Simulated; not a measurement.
# Simulated STM of Re(0001)-(2x1)-Au surface alloy

What would an STM show on Re(0001)-(2x1)-Au surface alloy at several biases?

Calculated with an electronic-structure code; plane-wave DFT, PBE-D3(BJ), built-in PAW, in the first sound run; inputs show where later runs differ.

## Step 1: The structure

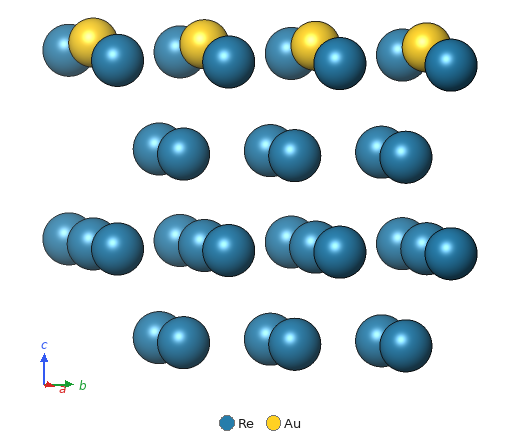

Start, viewed from the side, with the c axis up; rhenium blue, gold yellow. 1×3×1 cells are drawn. Some periodic images of atoms are drawn too.

The cell holds 8 atoms: 7 Re and 1 Au. Its edges and angles: a = 5.520 Å, b = 2.760 Å, c = 23.986 Å, α = 90.0°, β = 90.0°, γ = 60.0°. Vacuum lies along c.

## Step 2: Relaxation

The structure is relaxed first, because levels and dipoles at a surface follow the positions of the outer atoms.

Contents of input.yaml:

```yaml
crystal:
  lattice:
    - [5.52, 0.0, 0.0]
    - [1.38, 2.3902301144, 0.0]
    - [0.0, 0.0, 23.9861]
  atoms:
    - { symbol: Re, position: [0.33333333, 0.66666667, 0.3543719071] }
    - { symbol: Re, position: [0.83333333, 0.66666667, 0.3543719071] }
    - { symbol: Re, position: [0.0, 0.0, 0.4472882211] }
    - { symbol: Re, position: [0.5, 0.0, 0.4472882211] }
    - { symbol: Re, position: [0.33333333, 0.66666667, 0.5402045351] }
    - { symbol: Re, position: [0.83333333, 0.66666667, 0.5402045351] }
    - { symbol: Re, position: [0.0, 0.0, 0.6331208492] }
    - { symbol: Au, position: [0.5, 0.0, 0.6456280929] }
kpoints:
  mp_grid: { grid: [6, 11, 1] }
hamiltonian:
  xc: pbe
  dispersion: d3bj
scf:
  occupations: { method: fermi_dirac, width: 0.1 }
  convergence: { dr2_threshold: 1.0e-08 }
efield:
  axis: 3
  dipole_correction: true
  ramp_position: 0.97
  ramp_width: 0.06
relax:
  f_tol: 0.015
  max_steps: 90
  constraints: [{ sites: [0, 1, 2, 3] }]
output:
  write_potential: true
  write_density: true
  volumetric_format: npy
```

On the command line:

```console
dft run input.yaml --threads 4 --pin off --max-ram 6144MiB --backend cpu --events-out ev --progress --plain --runs-dir out
```

Numbers of over 12 decimals in the logs are rounded to 6 here.

What it wrote:

```text
Warning: crystal.symmetry: narrowed to the stabiliser of the k-point mesh — unitary ops 2 → 1; excluded 1 operation that carries a point of the 6×11×1 mesh (shift [0, 0, 0]) off the mesh (the run samples exactly the mesh kpoints.mp_grid names, as under crystal.symmetry.detect: false, and its converged state has the mesh's symmetry, not the crystal's; ε∞, the Born charges and the force constants of a linear response (`dielectric:` by the response, `phonons.method: dfpt`) are averaged over those of the crystal's operations that the state keeps within a tolerance, where `mesh_tensors`, `unaveraged_element` or `gamma_mean_max_change_ev_ang2` stands beside them; [rest of the remark cut]
Engine: dft, aarch64-unknown-linux-gnu
Pseudopotentials: kind: paw
Pseudopotential: Re, paw, valence charge 15, recommended cutoff 420 eV (normal), Re.paw
Pseudopotential: Au, paw, valence charge 19, recommended cutoff 420 eV (normal), Au.paw
Functional definition: PBE
  parameter kappa = 0.804
  parameter beta = 0.066725
  exchange = pbe_x(kappa = kappa, mu = beta*pi^2/3)
  correlation = pbe_c(beta = beta)
Crystal: 8 atoms, lattice volume = 316.474 Å³
Basis set: ecut = 420 eV, 6179 PW (Γ), exchange–correlation on 80×40×324 points (8 copies of the dense FFT grid, shifted against one another)
Bands: 75, of which v1, the nominal top of the filled ones, is band 62 counted from 1 (61 counted from 0)
Symmetry: 1 space group operations
k-points: 34 of 66 (time reversal used)
Non-local potential: Re, projectors of the file, l = 0: 3, l = 1: 2, l = 2: 2, l = 3: 1
Non-local potential: Au, projectors of the file, l = 0: 3, l = 1: 2, l = 2: 2, l = 3: 1
PAW form: soft (Blöchl's): semilocal exchange-correlation on the pseudo side does not see the compensation charge
PAW one-centre angular grid: Re, 590 points (default); XC on 64 Gauss nodes
PAW one-centre angular grid: Au, 590 points (default); XC on 64 Gauss nodes
Initial density: superposition of atomic densities (neutral atoms: chi_scale 0, normalization atom), corrected by the library's trained network
Initial wavefunctions: pseudopotential atomic-orbital guess
Functional: x = pbe(κ = 0.804, μ = 0.219515), c = pbe(β = 0.066725)
SCF iter   1: F=—  HF=-89225.238298 eV  |F-HF|=—  |Δ(HF+E_count)|=         —  Δρ=9.05e-3  dr2=3.54e0  ethr=1.77e-3  p=-0.012 e·Å  D=-6.94e-3 V/Å  ΔV_dip=0.17 eV  dr2_dipole=1.11e0  V_vac-E_F(+/−)=5.08/4.92 eV  ⟨swp⟩=8.5  Hψ=12090  notcnv=0
efield: sawtooth ramp at fractional position 0.9700 (set: `efield.ramp_position`, or a place that a band, a saddle search or an elastic batch's reference lends), width 0.0600; the density the first Hamiltonian is built on has a dipole p = -0.012 e·Å; the dipole correction subtracts the counter field D = -6.94e-3 V/Å, which shifts the + side's vacuum level by +0.17 eV against the − side's; the planar-averaged density in the ramp window peaks in size at 1.7e-5 e/Å³
preconditioner: auto → LDOS  [metal: Δε(μ)=0.005 eV  Ē_g=5.239 eV  σ=0.100 eV  W_gap=0.01  n_scr=52 (ndim 8)  ℏωp=16.2 eV  f_vac=0.557  D(μ)=7.25/eV (n_scr^D=36)  β→1.0]
SCF iter   2: F=—  HF=-89225.176185 eV  |F-HF|=—  |Δ(HF+E_count)|=   6.21e-2  Δρ=3.00e-3  dr2=8.19e-2  ethr=1.77e-3  p=-0.009 e·Å  D=-5.16e-3 V/Å  ΔV_dip=0.12 eV  dr2_dipole=4.06e-4  V_vac-E_F(+/−)=5.11/4.98 eV  ⟨swp⟩=2.0  Hψ=3098  notcnv=0  defer=2
SCF iter   3: F=—  HF=-89225.173125 eV  |F-HF|=—  |Δ(HF+E_count)|=   3.06e-3  Δρ=1.19e-3  dr2=2.07e-2  ethr=6.60e-5  p=-0.002 e·Å  D=-1.42e-3 V/Å  ΔV_dip=0.03 eV  dr2_dipole=1.76e-3  V_vac-E_F(+/−)=5.09/5.05 eV  ⟨swp⟩=2.2  Hψ=4126  notcnv=0  defer=11
SCF iter   4: F=—  HF=-89225.170890 eV  |F-HF|=—  |Δ(HF+E_count)|=   2.23e-3  Δρ=2.79e-4  dr2=8.00e-4  ethr=1.67e-5  p=-0.003 e·Å  D=-1.84e-3 V/Å  ΔV_dip=0.04 eV  dr2_dipole=9.25e-5  V_vac-E_F(+/−)=5.08/5.04 eV  ⟨swp⟩=2.1  Hψ=3615  notcnv=0  defer=11
SCF iter   5: F=—  HF=-89225.170831 eV  |F-HF|=—  |Δ(HF+E_count)|=   5.89e-5  Δρ=8.21e-5  dr2=3.98e-5  ethr=6.45e-7  p=-0.003 e·Å  D=-1.75e-3 V/Å  ΔV_dip=0.04 eV  dr2_dipole=5.52e-6  V_vac-E_F(+/−)=5.08/5.04 eV  ⟨swp⟩=2.9  Hψ=4822  notcnv=0  defer=11
SCF iter   6: F=—  HF=-89225.170744 eV  |F-HF|=—  |Δ(HF+E_count)|=   8.78e-5  Δρ=2.81e-5  dr2=4.40e-6  ethr=3.21e-8  p=-0.003 e·Å  D=-1.61e-3 V/Å  ΔV_dip=0.04 eV  dr2_dipole=7.51e-8  V_vac-E_F(+/−)=5.08/5.04 eV  ⟨swp⟩=2.2  Hψ=3820  notcnv=0  defer=11
SCF iter   7: F=—  HF=-89225.171131 eV  |F-HF|=—  |Δ(HF+E_count)|=   3.87e-4  Δρ=1.09e-5  dr2=1.06e-6  ethr=3.55e-9  p=-0.003 e·Å  D=-1.60e-3 V/Å  ΔV_dip=0.04 eV  dr2_dipole=1.36e-8  V_vac-E_F(+/−)=5.08/5.04 eV  ⟨swp⟩=3.1  Hψ=4862  notcnv=0  defer=5
SCF iter   8: F=—  HF=-89225.171131 eV  |F-HF|=—  |Δ(HF+E_count)|=   3.41e-7  Δρ=3.40e-6  dr2=5.35e-8  ethr=8.56e-10  p=-0.003 e·Å  D=-1.58e-3 V/Å  ΔV_dip=0.04 eV  dr2_dipole=1.06e-9  V_vac-E_F(+/−)=5.08/5.04 eV  ⟨swp⟩=2.5  Hψ=3938  notcnv=0  defer=5
SCF iter   9: F=-89225.171131 eV  HF=-89225.171131 eV  |F-HF|=1.22e-8  |Δ(HF+E_count)|=   6.14e-8  Δρ=9.80e-7  dr2=5.97e-9  ethr=8.06e-12  p=-0.003 e·Å  D=-1.57e-3 V/Å  ΔV_dip=0.04 eV  dr2_dipole=5.80e-10  V_vac-E_F(+/−)=5.08/5.04 eV  ⟨swp⟩=11.5  Hψ=19830  notcnv=0
SCF 1 converged in 9 iterations: F = -89225.171131 eV  dr2 = 5.97e-9
  greatest PAW one-centre occupation: 1.000 electrons in one spin orbital (limit 2), on the Au atom at site 7 (counted from 0), in its partial waves of l = 0
relax step   1: F+E_penalty+E_count = -89225.17113121 eV  Δ(F+E_penalty+E_count) = +0.000e0 eV  max|allowed force component| = 1.851e0 eV/Å  Δτ_max = 0.0000 Å  (9 SCF iters, accepted)
Initial density: handed on by an earlier stage of this run
Initial wavefunctions: those handed on with the density
iter 1 solved again at ethr=4.29e-4 eV; its pass at ethr=3.10e-3 eV (dr2=5.32e-1 eV) is discarded
SCF iter   1: F=—  HF=-89225.389654 eV  |F-HF|=—  |Δ(HF+E_count)|=         —  Δρ=1.08e-2  dr2=5.38e-1  ethr=4.29e-4  p=-0.003 e·Å  D=-1.58e-3 V/Å  ΔV_dip=0.04 eV  dr2_dipole=2.25e-2  V_vac-E_F(+/−)=5.09/5.06 eV  ⟨swp⟩=1.9  Hψ=10185  notcnv=0  defer=13
efield: sawtooth ramp at fractional position 0.9700 (set: `efield.ramp_position`, or a place that a band, a saddle search or an elastic batch's reference lends), width 0.0600; the density the first Hamiltonian is built on has a dipole p = -0.003 e·Å; the dipole correction subtracts the counter field D = -1.58e-3 V/Å, which shifts the + side's vacuum level by +0.04 eV against the − side's; the planar-averaged density in the ramp window peaks in size at 5.1e-6 e/Å³
[...]
SCF iter   6: F=—  HF=-89225.368769 eV  |F-HF|=—  |Δ(HF+E_count)|=   7.92e-5  Δρ=2.44e-5  dr2=5.12e-6  ethr=4.83e-8  p=0.002 e·Å  D=9.75e-4 V/Å  ΔV_dip=-0.02 eV  dr2_dipole=4.01e-7  V_vac-E_F(+/−)=5.03/5.05 eV  ⟨swp⟩=3.2  Hψ=4477  notcnv=0  defer=18
SCF iter   7: F=—  HF=-89225.369140 eV  |F-HF|=—  |Δ(HF+E_count)|=   3.71e-4  Δρ=1.05e-5  dr2=1.19e-6  ethr=4.13e-9  p=0.002 e·Å  D=9.88e-4 V/Å  ΔV_dip=-0.02 eV  dr2_dipole=1.28e-7  V_vac-E_F(+/−)=5.03/5.05 eV  ⟨swp⟩=2.2  Hψ=3770  notcnv=0  defer=17
SCF iter   8: F=—  HF=-89225.369140 eV  |F-HF|=—  |Δ(HF+E_count)|=   3.94e-7  Δρ=3.89e-6  dr2=1.42e-7  ethr=9.62e-10  p=0.002 e·Å  D=1.01e-3 V/Å  ΔV_dip=-0.02 eV  dr2_dipole=1.00e-8  V_vac-E_F(+/−)=5.03/5.05 eV  ⟨swp⟩=2.3  Hψ=3736  notcnv=0  defer=17
SCF iter   9: F=—  HF=-89225.369140 eV  |F-HF|=—  |Δ(HF+E_count)|=   8.48e-9  Δρ=1.37e-6  dr2=1.00e-8  ethr=8.06e-12  p=0.002 e·Å  D=1.02e-3 V/Å  ΔV_dip=-0.02 eV  dr2_dipole=4.90e-10  V_vac-E_F(+/−)=5.03/5.05 eV  ⟨swp⟩=8.9  Hψ=20969  notcnv=0
SCF iter  10: F=-89225.369140 eV  HF=-89225.369140 eV  |F-HF|=1.00e-8  |Δ(HF+E_count)|=   3.13e-8  Δρ=4.46e-7  dr2=5.26e-10  ethr=8.06e-12  p=0.002 e·Å  D=1.02e-3 V/Å  ΔV_dip=-0.02 eV  dr2_dipole=2.55e-11  V_vac-E_F(+/−)=5.03/5.05 eV  ⟨swp⟩=10.0  Hψ=17287  notcnv=0
SCF 3 converged in 10 iterations: F = -89225.369140 eV  dr2 = 5.26e-10
relax step   3: F+E_penalty+E_count = -89225.36914026 eV  Δ(F+E_penalty+E_count) = -4.945e-2 eV  max|allowed force component| = 1.257e-1 eV/Å  Δτ_max = 0.1017 Å  (10 SCF iters, accepted)
[...]
relax step   4: F+E_penalty+E_count = -89225.37308246 eV  Δ(F+E_penalty+E_count) = -3.942e-3 eV  max|allowed force component| = 5.304e-2 eV/Å  Δτ_max = 0.0456 Å  (9 SCF iters, accepted)
SCF iter   1: F=—  HF=-89225.373297 eV  |F-HF|=—  |Δ(HF+E_count)|=         —  Δρ=3.41e-4  dr2=6.22e-4  ethr=1.11e-5  p=0.000 e·Å  D=2.63e-4 V/Å  ΔV_dip=-0.01 eV  dr2_dipole=4.48e-5  V_vac-E_F(+/−)=5.05/5.06 eV  ⟨swp⟩=2.2  Hψ=4498  notcnv=0  defer=17
efield: sawtooth ramp at fractional position 0.9700 (set: `efield.ramp_position`, or a place that a band, a saddle search or an elastic batch's reference lends), width 0.0600; the density the first Hamiltonian is built on has a dipole p = 0.000 e·Å; the dipole correction subtracts the counter field D = 2.63e-4 V/Å, which shifts the + side's vacuum level by -0.01 eV against the − side's; the planar-averaged density in the ramp window peaks in size at 2.1e-6 e/Å³
preconditioner: auto → LDOS  [metal: Δε(μ)=0.025 eV  Ē_g=5.398 eV  σ=0.100 eV  W_gap=0.06  n_scr=52 (ndim 8)  ℏωp=16.2 eV  f_vac=0.563  D(μ)=6.92/eV (n_scr^D=36)  β→1.0]
SCF iter   2: F=—  HF=-89225.373233 eV  |F-HF|=—  |Δ(HF+E_count)|=   6.39e-5  Δρ=2.07e-4  dr2=2.27e-4  ethr=5.01e-7  p=0.001 e·Å  D=2.93e-4 V/Å  ΔV_dip=-0.01 eV  dr2_dipole=2.16e-6  V_vac-E_F(+/−)=5.05/5.06 eV  ⟨swp⟩=3.0  Hψ=5447  notcnv=0  defer=17
SCF iter   3: F=—  HF=-89225.373186 eV  |F-HF|=—  |Δ(HF+E_count)|=   4.73e-5  Δρ=5.47e-5  dr2=1.73e-5  ethr=1.83e-7  p=0.001 e·Å  D=4.47e-4 V/Å  ΔV_dip=-0.01 eV  dr2_dipole=4.88e-7  V_vac-E_F(+/−)=5.05/5.06 eV  ⟨swp⟩=2.7  Hψ=4490  notcnv=0  defer=17
SCF iter   4: F=—  HF=-89225.373064 eV  |F-HF|=—  |Δ(HF+E_count)|=   1.22e-4  Δρ=1.02e-5  dr2=1.15e-6  ethr=1.39e-8  p=0.001 e·Å  D=4.41e-4 V/Å  ΔV_dip=-0.01 eV  dr2_dipole=1.25e-7  V_vac-E_F(+/−)=5.05/5.06 eV  ⟨swp⟩=3.0  Hψ=5258  notcnv=0  defer=17
SCF iter   5: F=—  HF=-89225.373437 eV  |F-HF|=—  |Δ(HF+E_count)|=   3.73e-4  Δρ=3.89e-6  dr2=1.34e-7  ethr=9.29e-10  p=0.001 e·Å  D=4.53e-4 V/Å  ΔV_dip=-0.01 eV  dr2_dipole=7.82e-9  V_vac-E_F(+/−)=5.05/5.06 eV  ⟨swp⟩=2.2  Hψ=4398  notcnv=0  defer=17
SCF iter   6: F=—  HF=-89225.373437 eV  |F-HF|=—  |Δ(HF+E_count)|=   1.09e-7  Δρ=1.48e-6  dr2=1.28e-8  ethr=1.08e-10  p=0.001 e·Å  D=4.61e-4 V/Å  ΔV_dip=-0.01 eV  dr2_dipole=1.45e-9  V_vac-E_F(+/−)=5.05/5.06 eV  ⟨swp⟩=3.0  Hψ=4406  notcnv=0  defer=17
SCF iter   7: F=-89225.373437 eV  HF=-89225.373437 eV  |F-HF|=6.00e-9  |Δ(HF+E_count)|=   2.15e-8  Δρ=5.10e-7  dr2=9.36e-10  ethr=8.06e-12  p=0.001 e·Å  D=4.64e-4 V/Å  ΔV_dip=-0.01 eV  dr2_dipole=4.64e-12  V_vac-E_F(+/−)=5.05/5.06 eV  ⟨swp⟩=10.6  Hψ=17737  notcnv=0
SCF 5 converged in 7 iterations: F = -89225.373437 eV  dr2 = 9.36e-10
relax step   5: F+E_penalty+E_count = -89225.37343716 eV  Δ(F+E_penalty+E_count) = -3.547e-4 eV  max|allowed force component| = 6.608e-3 eV/Å  Δτ_max = 0.0087 Å  (7 SCF iters, accepted)
NSCF: frozen V_eff on 34 k-points
the band table was solved once a step of the walk had ended and its energy, with any forces and stress, was formed, with the checks that follow a solve (11858 applications of the Hamiltonian). They found nothing against the state; the energy, forces and stress were not computed again (output.eigenvalues in the input reference)
SCF converged after 7 iterations
Free energy (F): -89225.373437 eV
Harris-Foulkes:  -89225.373437 eV  (|F-HF|=6.00e-9)
Internal energy: -89225.147910 eV  (E = F + TS)
E sigma→0 (E₀):  -89225.260674 eV
Entropy (-TS):   -0.225527 eV (-28.191 meV/atom)
Fermi energy:    5.928232 eV
Dipole field:    D = 0.000466 V/Å  (p = 0.000815 e·Å, saw-weighted, corrected)
Work function:   Φ+ = 5.0470 eV   Φ− = 5.0582 eV
Levels:          The Fermi level and band energies are counted from a zero that moves with the ramp; work functions are not
--- Per-component energies (eV) ---
  E_band       = -2900.549722
  E_kinetic    = 4379.487264
  E_local      = -174459.339263  (includes V_loc(G=0)·N_el)
  E_nonlocal   = 417.110425
  E_hartree    = 85260.886964
  E_xc         = -3049.385806
  E_vxc        = -2395.326644  (∫ρ·V_xc dr)
  E_paw        = -70318.990499  (= ΣΔE_a)
  E_vpaw       = -1364.255114  (= ΣTr[D̂ρ^β])
  E_aug_tail   = 0.000908  (compensation charges beyond the density's cutoff)
  E_efield     = 0.000000  (sawtooth field / dipole correction)
  E_vefield    = 0.002148  (∫n·V_field dr)
  E_ewald      = 68548.922908
  E_disp       = -3.840812  (pairwise vdW)
  E_smearing   = -0.225527  (= −TS)
  E_closure    = 0.000000  (closes the sum)
  Σ components = -89225.373437   (vs F -89225.373437, Δ=0.00e0)
--- Forces (eV/Å), atoms counted from 1 ---
  atom   1  Re    -0.04572412     0.01688125     1.26610464
  atom   2  Re     0.05053857    -0.02324291     0.75791109
  atom   3  Re     0.30187066    -0.17326997    -0.51006696
  atom   4  Re    -0.30598837     0.17922521    -1.51428365
  atom   5  Re    -0.00423351     0.00242837     0.00194085
  atom   6  Re    -0.00075233     0.00050216    -0.00121213
  atom   7  Re    -0.00231775     0.00122248    -0.00192740
  atom   8  Au     0.00660776    -0.00374691     0.00153100
  max |Σ_I F_I| component: 2.56e-6 eV/Å
--- Band table (eV; the first three rows and the last of 34) ---
  k-point 0: bands = [... 58 lower, 5.0564, 5.3410, 5.4261, 5.7645, 6.1236, 6.3631, 6.6331, 6.9290, ... 9 higher]
  k-point 1: bands = [... 58 lower, 5.0843, 5.2363, 5.3987, 5.4904, 5.6825, 5.9450, 6.4759, 6.6366, ... 9 higher]
  k-point 2: bands = [... 58 lower, 4.9630, 5.0436, 5.2685, 5.3318, 5.4148, 5.8840, 6.1447, 6.3368, ... 9 higher]
  k-point 33: bands = [... 58 lower, 4.7838, 4.9265, 5.3041, 5.9588, 6.3187, 6.7587, 7.0692, 7.5017, ... 9 higher]
--- Relaxed structure (5 steps of the walk, 5 accepted, 0 SCFs on fresh bases) ---
  F+E_penalty+E_count = -89225.37343716 eV   max|allowed force component| = 6.608e-3 eV/Å
  atoms:
    - { symbol: Re, position: [0.33333333, 0.66666667, 0.354372] }
    - { symbol: Re, position: [0.833333, 0.666667, 0.354372] }
    - { symbol: Re, position: [0.0, 0.0, 0.4472882211] }
    - { symbol: Re, position: [0.5, 0, 0.4472882211] }
    - { symbol: Re, position: [0.336901, 0.663031, 0.539822] }
    - { symbol: Re, position: [0.829627, 0.670200, 0.540229] }
    - { symbol: Re, position: [0.00431929, -0.00397906, 0.625757] }
    - { symbol: Au, position: [0.502253, -0.00238102, 0.640577] }
```

Run time: 92 s. Hardware: 4 threads of Arm Neoverse V2, shared host; peak memory 1.1 GiB.

Relaxation path:

| step | energy less that of the first step (eV) | largest force component (eV/Å) |
| --- | --- | --- |
| 1 | 0.0000 | 1.8515 |
| 2 | -0.1486 | 0.9758 |
| 3 | -0.1980 | 0.1257 |
| 4 | -0.2020 | 0.0530 |
| 5 | -0.2023 | 0.0066 |

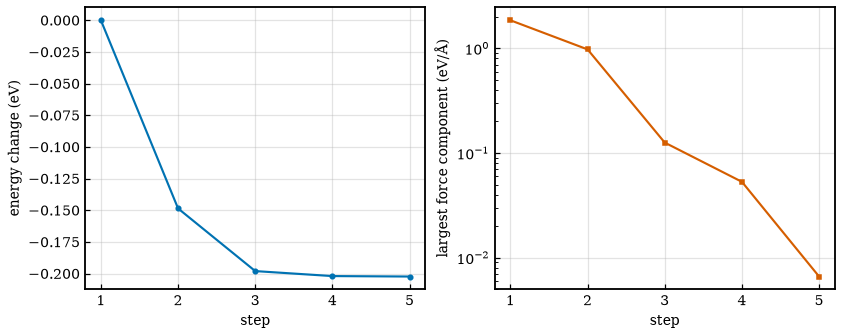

Energy and largest force along the relaxation.

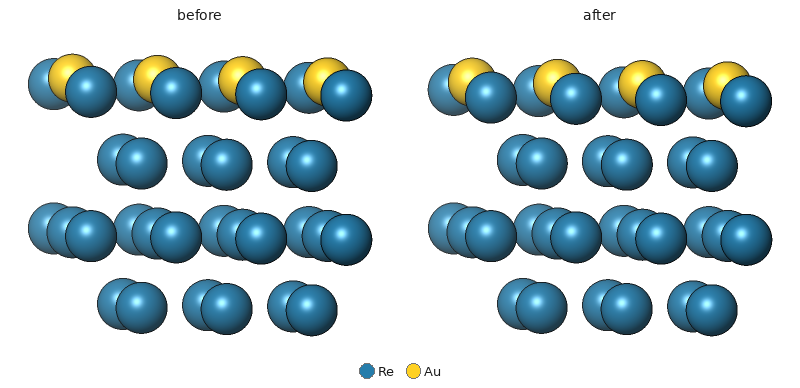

Before and after, at one scale.

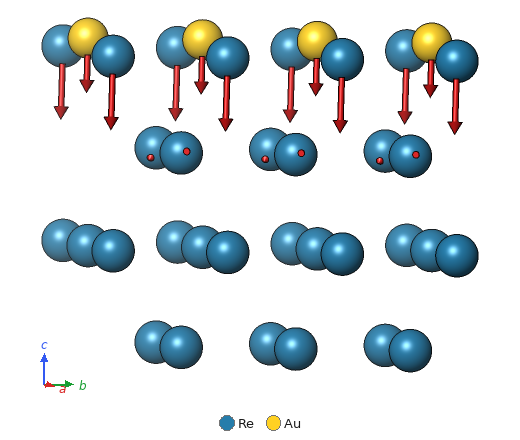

Displacements in the relaxation, exaggerated; the longest in the cell stands for 0.18 Å. 1×3×1 cells are drawn. Some periodic images of atoms are drawn too.

The atoms that moved most (Å):

| atom | dx | dy | dz | length |
| --- | --- | --- | --- | --- |
| Re7 | 0.018 | -0.010 | -0.177 | 0.178 |
| Au8 | 0.009 | -0.006 | -0.121 | 0.122 |
| Re5 | 0.015 | -0.009 | -0.009 | 0.019 |
| Re6 | -0.016 | 0.008 | 0.001 | 0.018 |

The relaxed structure:

```cif
data_structure
_symmetry_space_group_name_H-M 'P 1'
_symmetry_Int_Tables_number 1
_cell_length_a 5.5200
_cell_length_b 2.7600
_cell_length_c 23.9861
_cell_angle_alpha 90.000
_cell_angle_beta 90.000
_cell_angle_gamma 60.000
_cell_volume 316.47
loop_
_atom_site_label
_atom_site_type_symbol
_atom_site_fract_x
_atom_site_fract_y
_atom_site_fract_z
_atom_site_occupancy
Re1 Re 0.33333 0.66667 0.35437 1
Re2 Re 0.83333 0.66667 0.35437 1
Re3 Re 0.00000 0.00000 0.44729 1
Re4 Re 0.50000 0.00000 0.44729 1
Re5 Re 0.33690 0.66303 0.53982 1
Re6 Re 0.82963 0.67020 0.54023 1
Re7 Re 0.00432 0.99602 0.62576 1
Au8 Au 0.50225 0.99762 0.64058 1
```

This step gave:

```yaml
energy_at_zero_smearing: -89225.2607 eV
work_function_upper_face: 5.047 eV
dipole_along_the_normal: 8.15e-4 e·Å
```

The relaxation took 5 steps and lowered the energy by 0.20 eV; the largest force on the free atoms ends at 0.0066 eV/Å.

The work function of the upper face is 5.05 eV.

[end of part 1 of 3]

[Logs are printed without paths, hosts, clocks, repeated set-up lines and the standing remarks that a program may print on its own settings, such as how far it seeks lower states.]

[Hosts, paths, dates, database ids (printed as entryN), source tags and the programs' standing remarks are cut or masked in the printed files.]
